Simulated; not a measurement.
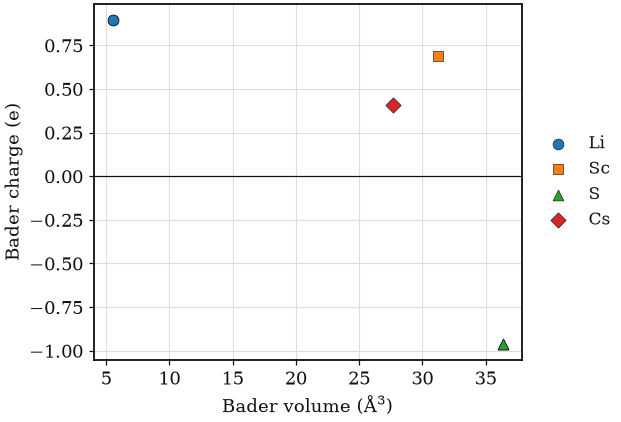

Bader charges of the atoms (positive: electrons lost), against the volumes of their basins.

Calculation on CsLi2ScS3, space group P6/mmm (No. 191), 7 atoms in the cell; a = 6.35 Å, b = 6.35 Å, c = 5.13 Å, α = 90.00°, β = 90.00°, γ = 120.00°.

Computed with an electronic-structure code: DFT PBE, scalar-relativistic, plane waves, PAW, spin-polarised, 6×6×8 k mesh, 420 eV cutoff.

### Which way does charge flow, and how much?

The Bader charges are Li +0.89 e, Sc +0.69 e, Cs +0.41 e and S −0.96 e. Summed over the cell, Li gives up most (1.8 e) and S takes most (2.9 e).

### Which atoms take the most room?

S has the largest basins, 36.3 Å³ on average, and Li the smallest, 5.6 Å³.

The structure is an invented one, so it need not be a known or stable phase.

Cost: the run behind this (7 atoms in its input, 3 SCF iterations) needed 2 min on one thread of Arm Neoverse V2, with a peak memory of 1 GiB. The host was shared, so the time is rough. The program was a development build.
